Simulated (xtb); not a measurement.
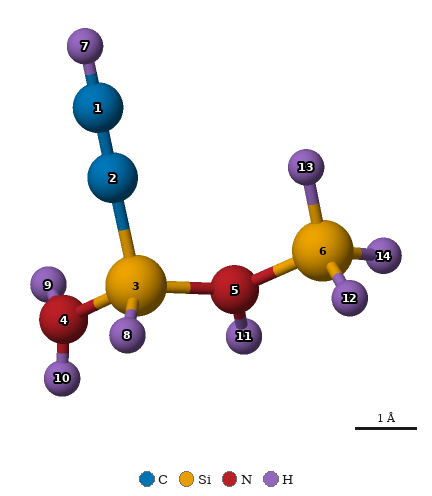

Fig. 1: The input geometry (ball-and-stick view, seen at a tilt; atoms are numbered from 1 in the order of the input). Bond lengths as drawn: C–C 1.20 Å, C–H 1.05 Å, C–Si 1.85 Å, H–N 1.01 to 1.16 Å, H–Si 1.46 to 1.47 Å and N–Si 1.72 to 1.74 Å.

C2H8N2Si2: energy and gradient calculation

The run: energy and gradient calculation of C2H8N2Si2, SMILES C#C[SiH](N)N[SiH3]. Method and program: GFN0-xTB (xtb 6.7.1).

A bond length was changed on purpose from its optimised value.

Input file (coord):
```
$coord
     -3.528509847984      3.676743744652      2.448404756110  c
     -2.748884438009      1.839873259732      1.366517652501  c
     -1.530804772597     -1.008832181358     -0.255188615869  si
     -3.007682430776     -1.101050816239     -3.155143429459  n
      1.739838717599     -0.685122096209     -0.450057173841  n
      3.897112266949     -0.124232485159      1.939520408010  si
     -4.214556020268      5.290891108524      3.386861646861  h
     -2.248144809505     -3.337692862824      1.061723725860  h
     -3.173241336554      0.499603903102     -4.167318536331  h
     -2.728626573953     -2.585071639169     -4.309236968290  h
      2.613113285133     -1.380199269643     -2.333641688562  h
      4.259561737652     -2.374915196850      3.526512407470  h
      2.917553832988      1.953899334092      3.467798616778  h
      6.272705875477      0.514513842226      0.666676479507  h
$end
```

Machine: 1 thread of Intel Xeon (Granite Rapids), 96 GiB of memory available, shared host.

Command:
```bash
xtb coord --gfn 0 --grad > run.log 2> xtb.err
```

What the program printed:
```
* xtb version 6.7.1
   ID    Z sym.   atoms
    1    6 c      1, 2
    2   14 si     3, 6
    3    7 n      4, 5
    4    1 h      7-14

           -------------------------------------------------
          |                Calculation Setup                |
           -------------------------------------------------

          program call               : xtb coord --gfn 0 --grad
          coordinate file            : coord
          omp threads                :                     1

           -------------------------------------------------
          |                 G F N 0 - x T B                 |
           -------------------------------------------------

      * Hamiltonian:
        H0-scaling (s, p, d)           2.000000    2.486800    2.270000
        zeta-weighting                 1.000000
      * Dispersion:
        s8                             2.850000
        a1                             0.800000
        a2                             4.600000
        s9                             0.000000
      * Repulsion:
        kExp                           1.500000
        rExp                           1.000000
      * Coulomb:
        alpha                          0.000000
        third order                    atomic
        anisotropic                    false
      * Polar bond correction:
        rad-shift                      0.053700
        strength                      -0.012900
        en-exp                         3.484700
        en-scale                       0.509700

          ...................................................
          :                      SETUP                      :
          :.................................................:
          :  # basis functions                  52          :
          :  # atomic orbitals                  50          :
          :  # shells                           30          :
          :  # electrons                        34          :
          :  electronic temp.          300.0000000     K    :
          :  accuracy                    1.0000000          :
          :  -> integral cutoff          0.2500000E+02      :
          :  -> integral neglect         0.1000000E-07      :
          ...................................................
  Checking positiv definite overlap ...  done.

         #    Occupation            Energy/Eh            Energy/eV
      -------------------------------------------------------------
         1        2.0000           -0.6870015             -18.6943
       ...           ...                  ...                  ...
        11        2.0000           -0.4792784             -13.0418
        12        2.0000           -0.4742017             -12.9037
        13        2.0000           -0.4720922             -12.8463
        14        2.0000           -0.4602981             -12.5253
        15        2.0000           -0.4599674             -12.5164
        16        2.0000           -0.4516284             -12.2894
        17        2.0000           -0.4488578             -12.2140 (HOMO)
        18                         -0.2568498              -6.9892 (LUMO)
        19                         -0.2476970              -6.7402
        20                         -0.2281178              -6.2074
        21                         -0.2246840              -6.1140
        22                         -0.2183161              -5.9407
       ...                                ...                  ...
        50                          1.2729839              34.6397
      -------------------------------------------------------------
                  HL-Gap            0.1920079 Eh            5.2248 eV
             Fermi-level            0.0000000 Eh            0.0000 eV

 EHT (total)                   0 d,  0 h,  0 min,  0.003 sec
 EHT setup                      ...        0 min,  0.000 sec (  1.889%)
 Coordination number            ...        0 min,  0.000 sec (  0.818%)
 EEQ model density              ...        0 min,  0.000 sec (  1.020%)
 D4 Dispersion                  ...        0 min,  0.000 sec (  3.223%)
 Integral evaluation            ...        0 min,  0.001 sec ( 29.950%)
 Cholesky factorization         ...        0 min,  0.000 sec (  0.823%)
 Zeroth order Hamiltonian       ...        0 min,  0.000 sec (  9.340%)
 Gradient calculation           ...        0 min,  0.002 sec ( 50.890%)

         :::::::::::::::::::::::::::::::::::::::::::::::::::::
         ::                     SUMMARY                     ::
         :::::::::::::::::::::::::::::::::::::::::::::::::::::
         :: total energy             -18.149239970347 Eh    ::
         :: gradient norm              0.096655293694 Eh/a0 ::
         :: HOMO-LUMO gap              5.224801705021 eV    ::
         ::.................................................::
         :: H0 energy                -18.172542546582 Eh    ::
         :: repulsion energy           0.288532478692 Eh    ::
         :: electrostat energy        -0.260714450797 Eh    ::
         :: -> Gsolv                   0.000000000000 Eh    ::
         ::    -> Gsasa                0.000000000000 Eh    ::
         ::    -> Gshift               0.000000000000 Eh    ::
         :: dispersion energy         -0.004515451660 Eh    ::
         :: short-range corr.         -0.000000000000 Eh    ::
         :: add. restraining           0.000000000000 Eh    ::
         :: total charge               0.000000000000 e     ::
         :::::::::::::::::::::::::::::::::::::::::::::::::::::

           -------------------------------------------------
          |                Property Printout                |
           -------------------------------------------------

    * Orbital Energies and Occupations

         #    Occupation            Energy/Eh            Energy/eV
      -------------------------------------------------------------
         1        2.0000           -0.6870015             -18.6943
       ...           ...                  ...                  ...
         5        2.0000           -0.5887770             -16.0214
         6        2.0000           -0.5658000             -15.3962
         7        2.0000           -0.5638395             -15.3429
         8        2.0000           -0.5267247             -14.3329
         9        2.0000           -0.4970061             -13.5242
        10        2.0000           -0.4839793             -13.1697
        11        2.0000           -0.4792784             -13.0418
        12        2.0000           -0.4742017             -12.9037
        13        2.0000           -0.4720922             -12.8463
        14        2.0000           -0.4602981             -12.5253
        15        2.0000           -0.4599674             -12.5164
        16        2.0000           -0.4516284             -12.2894
        17        2.0000           -0.4488578             -12.2140 (HOMO)
        18                         -0.2568498              -6.9892 (LUMO)
        19                         -0.2476970              -6.7402
        20                         -0.2281178              -6.2074
        21                         -0.2246840              -6.1140
        22                         -0.2183161              -5.9407
        23                         -0.1979854              -5.3875
        24                         -0.1809604              -4.9242
        25                         -0.1733566              -4.7173
        26                         -0.1544823              -4.2037
        27                         -0.1497534              -4.0750
        28                         -0.1163517              -3.1661
       ...                                ...                  ...
        50                          1.2729839              34.6397
      -------------------------------------------------------------
                  HL-Gap            0.1920079 Eh            5.2248 eV
             Fermi-level            0.0000000 Eh            0.0000 eV

     #   Z          covCN         q      C6AA      α(0)
     1   6 c        1.910    -0.177    36.799     9.786
     2   6 c        1.861    -0.151    36.021     9.683
     3  14 si       3.523     0.884   127.038    20.998
     4   7 n        2.541    -1.297    68.953    12.430
     5   7 n        2.460    -1.054    53.830    10.979
     6  14 si       3.656     0.650   132.622    21.306
     7   1 h        0.928     0.161     1.317     1.795
     8   1 h        0.918    -0.050     4.092     3.164
     9   1 h        0.861     0.458     0.387     0.974
    10   1 h        0.861     0.440     0.412     1.006
    11   1 h        0.821     0.354     0.577     1.192
    12   1 h        0.916    -0.081     4.934     3.474
    13   1 h        0.919    -0.062     4.405     3.283
    14   1 h        0.918    -0.075     4.774     3.417

 Mol. C6AA /au·bohr⁶  :       3829.541661
 Mol. C8AA /au·bohr⁸  :     136768.865444
 Mol. α(0) /au        :        103.487232

Wiberg/Mayer (AO) data.
largest (>0.10) Wiberg bond orders for each atom

 ---------------------------------------------------------------------------
     #   Z sym  total        # sym  WBO       # sym  WBO       # sym  WBO
 ---------------------------------------------------------------------------
     1   6 c    3.966 --     2 c    2.898     7 h    0.962
     2   6 c    3.817 --     1 c    2.898     3 si   0.877
     3  14 si   3.952 --     4 n    1.027     5 n    0.940     8 h    0.889
                             2 c    0.877
     4   7 n    2.989 --     3 si   1.027    10 h    0.959     9 h    0.957
     5   7 n    2.931 --     6 si   1.013     3 si   0.940    11 h    0.917
     6  14 si   3.788 --     5 n    1.013    14 h    0.896    12 h    0.895
                            13 h    0.894
     7   1 h    0.986 --     1 c    0.962
     8   1 h    0.924 --     3 si   0.889
     9   1 h    0.974 --     4 n    0.957
    10   1 h    0.973 --     4 n    0.959
    11   1 h    0.969 --     5 n    0.917
    12   1 h    0.908 --     6 si   0.895
    13   1 h    0.909 --     6 si   0.894
    14   1 h    0.907 --     6 si   0.896
 ---------------------------------------------------------------------------

Topologies differ in total number of bonds
Writing topology from bond orders to xtbtopo.mol

 dipole moment from electron density (au)
     X       Y       Z
   0.2516  -0.0586  -0.6436  total (Debye):    1.763

           -------------------------------------------------
          | TOTAL ENERGY              -18.149239970347 Eh   |
          | GRADIENT NORM               0.096655293694 Eh/α |
          | HOMO-LUMO GAP               5.224801705021 eV   |
           -------------------------------------------------

------------------------------------------------------------------------
------------------------------------------------------------------------
 total:
 *  cpu-time:     0 d,  0 h,  0 min,  0.010 sec
 * ratio c/w:     1.000 speedup
 SCF:
 *  cpu-time:     0 d,  0 h,  0 min,  0.003 sec
 * ratio c/w:     1.000 speedup
```

Results in brief:

```tsv
quantity	value
outcome	converged
electrons treated	34
total energy	−18.149240 hartree
dispersion energy	−0.004515 hartree
basis functions	52
largest force	3.427 eV/Å
HOMO	−12.21 eV
LUMO	−6.99 eV
dipole moment	1.76 D
peak memory	0.07 GiB
```
